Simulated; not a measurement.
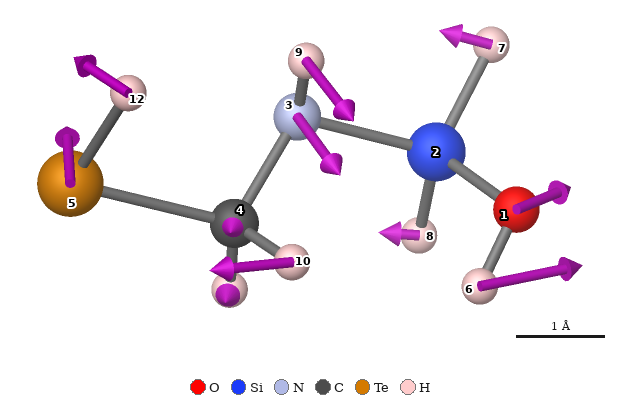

A relaxation of CH7NOSiTe. The starting structure is drawn; purple arrows show the displacements, at their true length. The two geometries are superimposed by the best rigid fit.

The picture is a ball-and-stick view, seen at a tilt.

The run was meant to prepare an end point of a later path (torsion) calculation, from a guessed geometry; whether the relaxed structure still is that end point isn't judged here.

The calculation used RKS revPBE/def2-SVP.

Input file:
```yaml
crystal:
  periodic: [false, false, false]
  atoms:
    - { symbol: O, position_ang: [-2.4946, 1.216, 0.0915] }
    - { symbol: Si, position_ang: [-1.483, -0.0716, 0.2921] }
    - { symbol: "N", position_ang: [0.1898, 0.5045, 0.1818] }
    - { symbol: C, position_ang: [0.49034, 1.15954, -1.16094] }
    - { symbol: Te, position_ang: [2.4558, 1.79647, -1.31346] }
    - { symbol: H, position_ang: [-2.3806, 1.5805, -0.8501] }
    - { symbol: H, position_ang: [-1.6925, -0.6744, 1.6143] }
    - { symbol: H, position_ang: [-1.6882, -1.0508, -0.7647] }
    - { symbol: H, position_ang: [0.35934, 1.2059, 0.88233] }
    - { symbol: H, position_ang: [-0.23192, 1.99558, -1.28351] }
    - { symbol: H, position_ang: [0.23085, 0.37489, -1.96454] }
    - { symbol: H, position_ang: [2.25727, 2.8826, -0.0129] }
basis:
  gaussian: { orbitals: def2-SVP }
hamiltonian:
  xc: revpbe
relax:
  f_tol: 0.015
  max_steps: 40
```

Command:
```bash
dft run input.yaml --threads 2 --pin off --max-ram 3072MiB --backend cpu --events-out ev --progress --plain --runs-dir out
```

What did the optimiser do to the structure, and how much energy did it gain?

Over 31 accepted moves (32 points after the start) the energy falls by 17.5 kcal/mol. The largest force component goes from 2.6 to 0.014 eV/Å. The line search rejected the trial step at point 12 of the run, counted from 0. The largest move after the best rigid fit is that of H6, 1.39 Å. Largest moves by element: H 1.39 Å, Te 1.16 Å, N 1.16 Å, O 1.03 Å, C 0.30 Å, Si 0.10 Å. Among the contacts that change: C4–Te5 2.072 → 2.297 Å, N3–C4 1.524 → 1.423 Å, Si2–H8 1.455 → 1.506 Å, C4–H11 1.153 → 1.107 Å. Among the angles between lasting bonds that change: Si2–N3–C4 112.4° → 126.7°, Te5–C4–H11 111.8° → 101.4°, Te5–C4–H10 112.2° → 102.7°.

Time and hardware: the revPBE/def2-SVP relaxation behind this (12 atoms in its input) needed 1.8 min of wall time on 2 threads of Arm Neoverse V1, with a peak memory of 0.18 GiB. The host was shared, and the program was a development build.
